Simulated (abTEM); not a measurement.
# Rocking curve of the 200 reflection of PbF₂

PbF₂ in the cubic space group Fm3̄m, a = 5.961 Å. A beam of 200 keV electrons is tilted in steps through the Bragg condition of 200 (1.0 on the axis, a tilt of 4.21 mrad), in a multislice simulation (abTEM) with the atoms at rest. It is also turned 46 mrad off the zone axis [001], so that at the Bragg condition 64 % or more of the intensity stays in the row of reflections through the direct beam and 200.

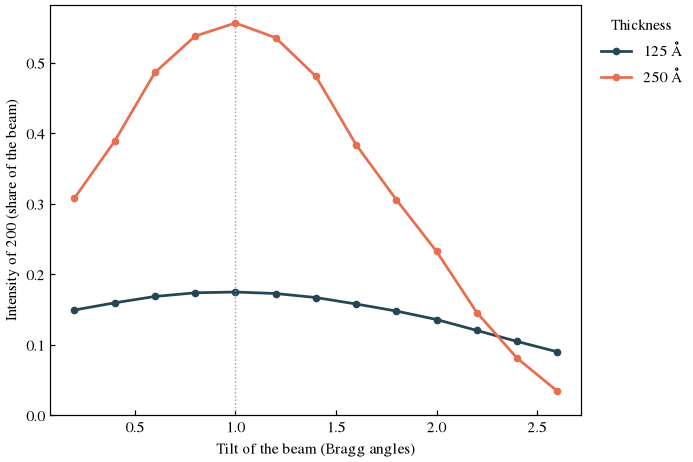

Behind 125 Å the curve is a single broad hump of 18 %. Behind 250 Å the highest value shown is 56 %, at the Bragg condition. The potential includes the change by bonding. With free atoms alone the curve for 250 Å would differ by up to 9 % of its highest value; such differences let electron diffraction measure bonding.

Measured cost: 22 s on 1 thread of Arm Neoverse V2, shared host (abTEM, rocking curves, PbF2).
